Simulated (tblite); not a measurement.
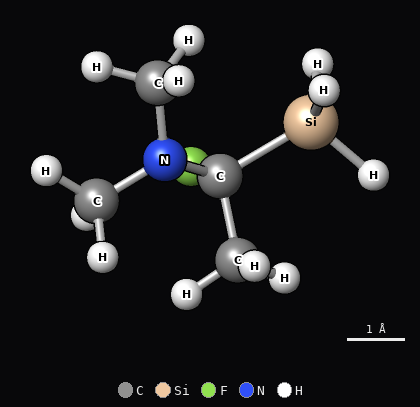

*The structure as given in the input (ball-and-stick view, seen at a tilt).*

# C4H12FNSi: geometry relaxation (part 1 of 2)

The run: geometry relaxation of C4H12FNSi, SMILES CN(C)C(C)(F)[SiH3]. Method and program: GFN2-xTB geometry optimisation, gas phase (tblite 0.8.0).

### Input file
```
{"job": {"kind": "relax", "xc": "GFN2-xTB", "basis": "xTB"}, "charge": 0, "multiplicity": 1}
C      0.534356    -0.017952    -0.380434
Si     1.629341     1.357587     0.242031
C      1.207465    -1.347682    -0.064273
F      0.471079     0.071605    -1.769551
N     -0.754238    -0.100451     0.173319
C     -1.544266    -1.140554    -0.365806
C     -1.432941     1.122339     0.481267
H      2.987608     0.820618     0.405656
H      1.216543     1.875425     1.517835
H      1.793264     2.440737    -0.774846
H      1.130957    -1.430047     1.062346
H      2.262017    -1.355212    -0.371103
H      0.649389    -2.181711    -0.503214
H     -2.644532    -0.930565    -0.279306
H     -1.255037    -1.368153    -1.413566
H     -1.320388    -2.092634     0.197598
H     -2.489633     1.063675     0.157158
H     -0.955961     2.039891     0.058673
H     -1.477511     1.197790     1.610498
```

The first line tells a small driver script what to run in tblite; the rest is the geometry in Å.

Machine: 1 CPU thread, shared host.

Command:
```bash
OMP_NUM_THREADS=1 python <driver script> task.json out
```

### The program's output
```
step      E/eV     max force
  0    -654.26286    2.122
  1    -654.48289    0.879
  2    -654.54397    0.395
  3    -654.56650    0.371
  4    -654.59757    0.317
  5    -654.60787    0.334
  6    -654.61716    0.268
  7    -654.62646    0.251
  8    -654.63579    0.376
  9    -654.64533    0.411
 10    -654.65408    0.297
 11    -654.65930    0.152
 12    -654.66326    0.146
 13    -654.66730    0.206
 14    -654.67176    0.280
 15    -654.67648    0.260
 16    -654.68020    0.134
 17    -654.68215    0.088
 18    -654.68326    0.087
 19    -654.68486    0.138
 20    -654.68709    0.134
 21    -654.68948    0.156
 22    -654.69160    0.120
 23    -654.69374    0.118
 24    -654.69621    0.150
 25    -654.69881    0.134
 26    -654.70083    0.111
 27    -654.70211    0.079
 28    -654.70323    0.098
 29    -654.70471    0.096
 30    -654.70652    0.114
 31    -654.70838    0.097
 32    -654.71009    0.106
 33    -654.71184    0.118
 34    -654.71378    0.118
 35    -654.71593    0.111
 36    -654.71844    0.107
 37    -654.72162    0.162
 38    -654.72561    0.162
 39    -654.73008    0.195
 40    -654.73449    0.174
 41    -654.73864    0.153
 42    -654.74278    0.180
 43    -654.74751    0.227
 44    -654.75238    0.223
 45    -654.75330    0.289
 46    -654.76119    0.156
 47    -654.76581    0.140
 48    -654.77458    0.195
 49    -654.77900    0.179
 50    -654.78352    0.127
 51    -654.78625    0.097
 52    -654.78791    0.092
 53    -654.78978    0.114
 54    -654.79181    0.088
 55    -654.79336    0.097
 56    -654.79435    0.075
 57    -654.79510    0.073
 58    -654.79597    0.068
 59    -654.79680    0.077
 60    -654.79816    0.079
 61    -654.79993    0.095
 62    -654.80225    0.099
 63    -654.80463    0.111
 64    -654.80711    0.129
 65    -654.81039    0.139
 66    -654.81459    0.153
 67    -654.81921    0.163
 68    -654.82346    0.153
 69    -654.82656    0.200
 70    -654.82186    0.323
 71    -654.83186    0.114
 72    -654.83363    0.106
 73    -654.83709    0.110
 74    -654.83905    0.107
 75    -654.84289    0.110
 76    -654.84581    0.140
 77    -654.84699    0.175
 78    -654.85043    0.124
 79    -654.85222    0.105
 80    -654.85469    0.085
 81    -654.85553    0.085
 82    -654.85821    0.100
 83    -654.85974    0.085
 84    -654.86093    0.078
 85    -654.86170    0.071
 86    -654.86300    0.077
 87    -654.86477    0.099
 88    -654.86636    0.082
 89    -654.86727    0.068
 90    -654.86783    0.065
 91    -654.86828    0.057
 92    -654.86869    0.042
 93    -654.86893    0.039
 94    -654.86908    0.030
 95    -654.86918    0.021
 96    -654.86929    0.019
 97    -654.86941    0.022
 98    -654.86952    0.021
 99    -654.86959    0.019
100    -654.86965    0.014
101    -654.86970    0.016
102    -654.86976    0.020
103    -654.86983    0.021
104    -654.86991    0.016
105    -654.86996    0.015
106    -654.87000    0.015
107    -654.87004    0.016
108    -654.87009    0.016
109    -654.87014    0.016
110    -654.87020    0.014
111    -654.87027    0.017
112    -654.87035    0.023
113    -654.87044    0.023
114    -654.87052    0.021
115    -654.87058    0.015
116    -654.87062    0.013
117    -654.87065    0.014
118    -654.87068    0.012
119    -654.87071    0.012
120    -654.87073    0.013
121    -654.87075    0.010
122    -654.87077    0.009
123    -654.87078    0.007
```

### Trajectory as extended XYZ (Å, eV, eV/Å), 26 frames, from step=0 to step=123
```
19
Properties=species:S:1:pos:R:3:forces:R:3 step=0 energy=-654.26286
C     0.5344   -0.0180   -0.3804    0.0640  -1.2540   0.4280
Si    1.6293    1.3576    0.2420    1.3360   1.3960  -0.2770
C     1.2075   -1.3477   -0.0643    0.2800  -0.3470   1.2260
F     0.4711    0.0716   -1.7696   -0.0410   0.2860  -1.1370
N    -0.7542   -0.1005    0.1733    0.0390   1.0310   0.2330
C    -1.5443   -1.1406   -0.3658   -0.9420  -1.8940  -0.1730
C    -1.4329    1.1223    0.4813   -0.7370   0.6330   0.9810
H     2.9876    0.8206    0.4057   -0.0500  -0.0450   0.0140
H     1.2165    1.8754    1.5178   -0.2160   0.1300   0.4070
H     1.7933    2.4407   -0.7748   -0.2880  -0.3850   0.3170
H     1.1310   -1.4300    1.0623    0.3350  -0.1570  -1.1820
H     2.2620   -1.3552   -0.3711   -0.4760  -0.1710   0.0650
H     0.6494   -2.1817   -0.5032    0.5180   0.2020   0.0060
H    -2.6445   -0.9306   -0.2793    1.0900  -0.2280  -0.2050
H    -1.2550   -1.3682   -1.4136   -0.5670   0.2560   0.2150
H    -1.3204   -2.0926    0.1976   -0.5640   0.6590  -0.2500
H    -2.4896    1.0637    0.1572    0.4890   0.2750  -0.0560
H    -0.9560    2.0399    0.0587   -0.3770  -0.7140   0.2620
H    -1.4775    1.1978    1.6105    0.1060   0.3270  -0.8750
19
Properties=species:S:1:pos:R:3:forces:R:3 step=5 energy=-654.60787
C     0.5432   -0.0354   -0.3468    0.0620   0.0190  -0.1320
Si    1.6895    1.4132    0.2456   -0.0950  -0.1190  -0.0020
C     1.2182   -1.3622   -0.0427    0.0750  -0.0180   0.0380
F     0.4827    0.0856   -1.8173    0.1470   0.0430   0.2970
N    -0.7625   -0.0853    0.1608    0.0120   0.0000   0.0410
C    -1.5544   -1.1805   -0.3647   -0.1400  -0.0490   0.0100
C    -1.4616    1.1280    0.5053   -0.0110   0.0920  -0.0060
H     3.0126    0.8115    0.4120    0.0590   0.0540   0.0240
H     1.2031    1.8876    1.5419    0.0450   0.0360  -0.0330
H     1.7617    2.4462   -0.7812   -0.1090   0.0320   0.0120
H     1.1724   -1.4691    1.0384    0.1240  -0.1570  -0.0050
H     2.2487   -1.3757   -0.3694    0.1520   0.0260  -0.0680
H     0.7003   -2.1920   -0.5086    0.0330  -0.0660  -0.0680
H    -2.6099   -0.9508   -0.2960   -0.1790   0.0620   0.0500
H    -1.3173   -1.3574   -1.4166   -0.0480  -0.0880  -0.0430
H    -1.3716   -2.0919    0.2097   -0.0510  -0.0110  -0.0090
H    -2.4875    1.1003    0.1437   -0.0730   0.0220   0.0080
H    -0.9835    2.0051    0.0747    0.0580   0.1020  -0.0920
H    -1.4764    1.2475    1.5956   -0.0630   0.0220  -0.0250
19
Properties=species:S:1:pos:R:3:forces:R:3 step=10 energy=-654.65408
C     0.5548   -0.0527   -0.3283   -0.0790  -0.0040   0.2860
Si    1.6938    1.4069    0.2537   -0.0580  -0.0230   0.0840
C     1.2528   -1.3829   -0.0457   -0.0440   0.0130  -0.0300
F     0.5376    0.1032   -1.7649   -0.0250  -0.0550  -0.1750
N    -0.7759   -0.0907    0.1619    0.0380  -0.0140  -0.0330
C    -1.5929   -1.1817   -0.3635    0.0520   0.0900   0.0360
C    -1.4682    1.1464    0.4915    0.0810  -0.1140  -0.0740
H     3.0351    0.8353    0.4206   -0.0430   0.0840  -0.0300
H     1.2150    1.9053    1.5402    0.0280   0.0240   0.0490
H     1.7052    2.4509   -0.7718   -0.0490  -0.0680   0.0430
H     1.2364   -1.5409    1.0288    0.0370  -0.0310   0.0210
H     2.2840   -1.3732   -0.3898   -0.0460   0.0720  -0.0350
H     0.7437   -2.2096   -0.5309   -0.0040  -0.0270  -0.0580
H    -2.6498   -0.9387   -0.2840    0.0270   0.0520   0.0340
H    -1.3695   -1.3821   -1.4180   -0.0220   0.0420   0.0510
H    -1.4159   -2.0952    0.2122   -0.0220   0.0430  -0.0010
H    -2.5012    1.1259    0.1401    0.0750  -0.0240  -0.0660
H    -0.9811    2.0188    0.0515   -0.0010  -0.0480  -0.0440
H    -1.4964    1.2797    1.5808    0.0550  -0.0130  -0.0560
19
Properties=species:S:1:pos:R:3:forces:R:3 step=15 energy=-654.67648
C     0.5504   -0.0704   -0.2815    0.0580  -0.0670  -0.2450
Si    1.6733    1.3981    0.2816    0.0490   0.0910   0.0220
C     1.2598   -1.3977   -0.0460    0.0430  -0.0500   0.0000
F     0.5621    0.0957   -1.7588   -0.0120  -0.0140   0.1360
N    -0.7755   -0.0971    0.1630   -0.0340  -0.0300   0.0710
C    -1.6084   -1.1714   -0.3535   -0.0320  -0.0730  -0.0150
C    -1.4555    1.1432    0.4694   -0.0360   0.0980   0.0120
H     3.0356    0.8753    0.4156   -0.0310   0.0070  -0.0020
H     1.2289    1.9256    1.5671   -0.0180  -0.0120   0.0860
H     1.6538    2.4297   -0.7530   -0.0620  -0.0210   0.0080
H     1.2830   -1.5953    1.0245   -0.0330  -0.0190  -0.0690
H     2.2820   -1.3431   -0.4147   -0.0420   0.0050  -0.0110
H     0.7649   -2.2202   -0.5600   -0.0110   0.0630   0.0480
H    -2.6602   -0.9091   -0.2633    0.0390   0.0200   0.0250
H    -1.4009   -1.3777   -1.4082    0.0150   0.0410  -0.0160
H    -1.4443   -2.0865    0.2188    0.0130  -0.0340   0.0380
H    -2.4841    1.1253    0.1110   -0.0010  -0.0270  -0.0430
H    -0.9720    2.0096    0.0177    0.0730  -0.0100  -0.0580
H    -1.4854    1.2906    1.5548    0.0230   0.0330   0.0130
19
Properties=species:S:1:pos:R:3:forces:R:3 step=20 energy=-654.68709
C     0.5571   -0.0786   -0.2863   -0.0120   0.0610   0.1190
Si    1.6655    1.4071    0.3039   -0.0950  -0.0920  -0.0100
C     1.2687   -1.4051   -0.0540   -0.0290   0.0320   0.0070
F     0.5628    0.0869   -1.7370   -0.0520   0.0430  -0.0800
N    -0.7732   -0.1073    0.1797    0.0600   0.0210   0.0150
C    -1.6138   -1.1740   -0.3466    0.0440   0.0320   0.0390
C    -1.4475    1.1492    0.4552    0.0400  -0.0430  -0.0100
H     3.0300    0.8951    0.4140    0.0390  -0.0050   0.0140
H     1.2304    1.9256    1.5995   -0.0100  -0.0440   0.0060
H     1.6107    2.4205   -0.7440   -0.0340   0.0560   0.0000
H     1.2926   -1.6204    1.0091    0.0120   0.0260   0.0590
H     2.2840   -1.3359   -0.4319    0.0340  -0.0580  -0.0130
H     0.7660   -2.2194   -0.5660   -0.0220  -0.0320  -0.0630
H    -2.6594   -0.8958   -0.2467   -0.0190  -0.0320   0.0120
H    -1.4119   -1.3676   -1.4051    0.0070  -0.0050   0.0090
H    -1.4544   -2.0909    0.2256    0.0120  -0.0190  -0.0310
H    -2.4739    1.1236    0.0890    0.0290   0.0320  -0.0080
H    -0.9491    1.9998   -0.0131    0.0030  -0.0350  -0.0240
H    -1.4770    1.3119    1.5391   -0.0050   0.0620  -0.0420
19
Properties=species:S:1:pos:R:3:forces:R:3 step=25 energy=-654.69881
C     0.5614   -0.0840   -0.2708   -0.0210  -0.0630  -0.0870
Si    1.6412    1.4042    0.3260    0.1180   0.0620  -0.0130
C     1.2740   -1.4122   -0.0659   -0.0120  -0.0460  -0.0060
F     0.5330    0.0976   -1.7294    0.0020   0.0370   0.0770
N    -0.7587   -0.1195    0.2171   -0.0760  -0.0170  -0.0060
C    -1.6068   -1.1731   -0.3258   -0.0350  -0.0450  -0.0150
C    -1.4239    1.1531    0.4316   -0.0300   0.0520  -0.0130
H     3.0222    0.9206    0.4175   -0.0360   0.0240  -0.0160
H     1.2242    1.8936    1.6427   -0.0120  -0.0600  -0.0710
H     1.5368    2.4265   -0.7187    0.0160  -0.0060   0.1040
H     1.3001   -1.6326    0.9987    0.0300  -0.0130  -0.0400
H     2.2900   -1.3578   -0.4536   -0.0740   0.0150   0.0430
H     0.7564   -2.2149   -0.5879    0.0310   0.0090   0.0270
H    -2.6531   -0.8971   -0.2158    0.0210  -0.0170   0.0290
H    -1.4148   -1.3507   -1.3899    0.0130   0.0340   0.0180
H    -1.4525   -2.1057    0.2201    0.0550  -0.0030   0.0240
H    -2.4455    1.1320    0.0557   -0.0160  -0.0090  -0.0340
H    -0.9094    1.9722   -0.0703   -0.0040   0.0300  -0.0380
H    -1.4672    1.3723    1.5029    0.0280   0.0140   0.0190
19
Properties=species:S:1:pos:R:3:forces:R:3 step=30 energy=-654.70652
C     0.5582   -0.0905   -0.2650    0.0080   0.0170   0.0270
Si    1.6439    1.4002    0.3341   -0.0720  -0.0870   0.0130
C     1.2696   -1.4213   -0.0742    0.0080   0.0090   0.0200
F     0.5158    0.1157   -1.7099    0.0050  -0.0150  -0.0550
N    -0.7629   -0.1231    0.2355    0.0480   0.0410   0.0060
C    -1.6072   -1.1790   -0.3124    0.0330   0.0430   0.0250
C    -1.4174    1.1644    0.4110   -0.0040  -0.0100  -0.0170
H     3.0247    0.9387    0.4136    0.0900  -0.0290  -0.0310
H     1.2143    1.8548    1.6504   -0.0230  -0.0030   0.0860
H     1.5007    2.4420   -0.6757    0.0450   0.0720  -0.0210
H     1.3129   -1.6479    0.9862   -0.0410  -0.0250   0.0470
H     2.2831   -1.3643   -0.4590    0.0320   0.0440  -0.0560
H     0.7567   -2.2235   -0.5971   -0.0220  -0.0210  -0.0020
H    -2.6521   -0.9089   -0.1862   -0.0130  -0.0450   0.0250
H    -1.4169   -1.3340   -1.3797   -0.0380  -0.0180  -0.0030
H    -1.4332   -2.1149    0.2232    0.0230   0.0310  -0.0120
H    -2.4363    1.1384    0.0277   -0.0210   0.0070   0.0210
H    -0.8929    1.9634   -0.1155   -0.0420  -0.0120  -0.0150
H    -1.4537    1.4145    1.4774   -0.0150   0.0010  -0.0600
19
Properties=species:S:1:pos:R:3:forces:R:3 step=35 energy=-654.71593
C     0.5561   -0.0953   -0.2594    0.0140   0.0400  -0.0140
Si    1.6434    1.3850    0.3541    0.0490   0.0860   0.0380
C     1.2643   -1.4307   -0.0809   -0.0070   0.0350  -0.0120
F     0.4946    0.1250   -1.7041    0.0500  -0.0550   0.0080
N    -0.7595   -0.1163    0.2553   -0.0260  -0.0050  -0.0600
C    -1.5976   -1.1766   -0.2895   -0.0310  -0.0430  -0.0090
C    -1.4143    1.1778    0.3745   -0.0030   0.0080  -0.0030
H     3.0454    0.9514    0.3903   -0.1100   0.0040  -0.0080
H     1.1943    1.7924    1.6868    0.0670  -0.0470  -0.0160
H     1.4866    2.4788   -0.6116    0.0480  -0.0750   0.0670
H     1.3063   -1.6703    0.9793    0.0370   0.0430  -0.0340
H     2.2729   -1.3532   -0.4809   -0.0220  -0.0640   0.0360
H     0.7487   -2.2357   -0.6008    0.0290   0.0580  -0.0350
H    -2.6474   -0.9437   -0.1332    0.0020   0.0270   0.0500
H    -1.4321   -1.3133   -1.3641   -0.0430  -0.0080  -0.0040
H    -1.3865   -2.1134    0.2262    0.0250  -0.0360   0.0100
H    -2.4358    1.1421   -0.0001   -0.0110  -0.0350   0.0120
H    -0.8910    1.9527   -0.1850   -0.0270   0.0210  -0.0550
H    -1.4409    1.4681    1.4275   -0.0400   0.0450   0.0300
19
Properties=species:S:1:pos:R:3:forces:R:3 step=40 energy=-654.73449
C     0.5590   -0.0899   -0.2527   -0.0320  -0.0250  -0.0400
Si    1.6458    1.3731    0.4125   -0.0760  -0.1080  -0.0500
C     1.2607   -1.4324   -0.0930    0.0160   0.0020  -0.0250
F     0.5020    0.1155   -1.6953    0.0420   0.0820   0.0040
N    -0.7623   -0.0950    0.2597   -0.0020   0.0110   0.0150
C    -1.5958   -1.1829   -0.2455    0.0300   0.0500   0.0140
C    -1.4169    1.2095    0.2996   -0.0580  -0.0370  -0.0360
H     3.0471    0.9712    0.3410    0.0480  -0.0790   0.0710
H     1.1989    1.6574    1.7713    0.0770  -0.0010   0.0670
H     1.4879    2.5257   -0.4648   -0.0550   0.0890  -0.0530
H     1.3207   -1.7000    0.9585    0.0100   0.0540  -0.0150
H     2.2593   -1.3577   -0.5130    0.0920   0.0230   0.0720
H     0.7501   -2.2240   -0.6358   -0.0720   0.0280   0.0040
H    -2.6395   -0.9983    0.0024    0.0770   0.0100   0.0400
H    -1.5073   -1.2913   -1.3343   -0.0590  -0.0010   0.0380
H    -1.2939   -2.1180    0.2305   -0.0540   0.0550  -0.0160
H    -2.4471    1.1314   -0.0406   -0.0430  -0.0340  -0.0410
H    -0.9192    1.9393   -0.3446   -0.0580  -0.0610   0.0620
H    -1.4420    1.5911    1.3281    0.1200  -0.0560  -0.1130
19
Properties=species:S:1:pos:R:3:forces:R:3 step=45 energy=-654.75330
C     0.5635   -0.0898   -0.2535    0.0990   0.1780   0.0860
Si    1.6300    1.3448    0.4861    0.1200   0.1910   0.0980
C     1.2685   -1.4353   -0.1233   -0.0360   0.0940   0.0390
F     0.5268    0.1464   -1.6817   -0.0670   0.0800  -0.0480
N    -0.7608   -0.0746    0.2683   -0.0150   0.1510  -0.1680
C    -1.5943   -1.1782   -0.1775   -0.1550  -0.1240   0.0130
C    -1.4329    1.2278    0.1731    0.1870   0.0080   0.0540
H     3.0417    0.9731    0.3173   -0.0960  -0.0110   0.0650
H     1.2588    1.4711    1.9094    0.1000  -0.0110  -0.2710
H     1.4322    2.5965   -0.2708   -0.0440  -0.2210   0.1550
H     1.3499   -1.7237    0.9203   -0.1340  -0.0140   0.0210
H     2.2760   -1.3553   -0.5284   -0.0820   0.0310  -0.0540
H     0.7286   -2.1914   -0.6892    0.1270  -0.0670   0.0510
H    -2.6035   -1.0492    0.2167    0.0880   0.0190  -0.0480
H    -1.6429   -1.2568   -1.2749   -0.0350   0.0040   0.1180
H    -1.2020   -2.1091    0.2332   -0.0500   0.0260  -0.0420
H    -2.4751    1.0977   -0.1215    0.1010   0.0070   0.1260
H    -0.9683    1.8896   -0.5636   -0.0400  -0.1570  -0.0590
H    -1.3887    1.7412    1.1442   -0.0670  -0.1860  -0.1360
19
Properties=species:S:1:pos:R:3:forces:R:3 step=50 energy=-654.78352
C     0.5743   -0.0657   -0.2557   -0.0750  -0.0730  -0.0720
Si    1.6443    1.3456    0.5221   -0.0190  -0.1050  -0.0240
C     1.2689   -1.4159   -0.1310   -0.0120  -0.0090  -0.0260
F     0.5390    0.2035   -1.6878    0.0760  -0.0170   0.0630
N    -0.7543   -0.0629    0.2408   -0.0690   0.0430   0.0290
C    -1.6039   -1.1815   -0.1444    0.0260   0.0420  -0.0200
C    -1.4277    1.2252    0.1024   -0.0040   0.0290   0.0320
H     3.0366    0.9487    0.3340    0.0900   0.0350  -0.0290
H     1.3267    1.3829    1.9447   -0.0320   0.0400   0.0640
H     1.3857    2.6102   -0.1582   -0.0010   0.0130   0.0110
H     1.3294   -1.7223    0.9113   -0.0630   0.0860  -0.0370
H     2.2770   -1.3384   -0.5328   -0.0260   0.0240   0.0100
H     0.7415   -2.1786   -0.7015    0.0590   0.0160  -0.0050
H    -2.5801   -1.0591    0.3281    0.0980   0.0150  -0.0550
H    -1.7340   -1.2460   -1.2338   -0.0340  -0.0670   0.0570
H    -1.1715   -2.1070    0.2299   -0.0410  -0.0130  -0.0350
H    -2.4792    1.0717   -0.1331    0.0030   0.0150   0.0670
H    -1.0072    1.8414   -0.6974    0.0040  -0.0990   0.0200
H    -1.3579    1.7730    1.0467    0.0200   0.0230  -0.0480
19
Properties=species:S:1:pos:R:3:forces:R:3 step=55 energy=-654.79336
C     0.5715   -0.0629   -0.2627    0.0310   0.0640   0.0220
Si    1.6535    1.3233    0.5499   -0.0310   0.0290   0.0410
C     1.2659   -1.4093   -0.1419   -0.0050   0.0160   0.0000
F     0.5717    0.2245   -1.6847   -0.0350   0.0090  -0.0260
N    -0.7604   -0.0540    0.2272    0.0260   0.0100  -0.0270
C    -1.6073   -1.1811   -0.1259   -0.0240  -0.0210   0.0020
C    -1.4357    1.2296    0.0611    0.0240  -0.0290   0.0110
H     3.0525    0.9515    0.3248   -0.0190   0.0410  -0.0140
H     1.3560    1.3325    1.9838   -0.0070  -0.0050  -0.0500
H     1.3734    2.6172   -0.0731    0.0140  -0.0570   0.0170
H     1.3089   -1.7054    0.9010   -0.0040  -0.0270   0.0310
H     2.2747   -1.3177   -0.5340    0.0550   0.0000   0.0320
H     0.7607   -2.1750   -0.7231   -0.0380  -0.0350  -0.0290
H    -2.5551   -1.0664    0.3964   -0.0350  -0.0050   0.0050
H    -1.8046   -1.2576   -1.2028    0.0310   0.0090  -0.0260
H    -1.1524   -2.1056    0.2204   -0.0060  -0.0110   0.0040
H    -2.4951    1.0630   -0.1232    0.0050   0.0430   0.0370
H    -1.0374    1.7970   -0.7852   -0.0430  -0.0300   0.0460
H    -1.3332    1.8212    0.9761    0.0620  -0.0010  -0.0760
```

The GFN2-xTB geometry optimisation behind this (19 atoms in its input) took 5.1 s of wall time on one thread of Arm Neoverse V1. The machine was shared with other jobs, which can slow a run.
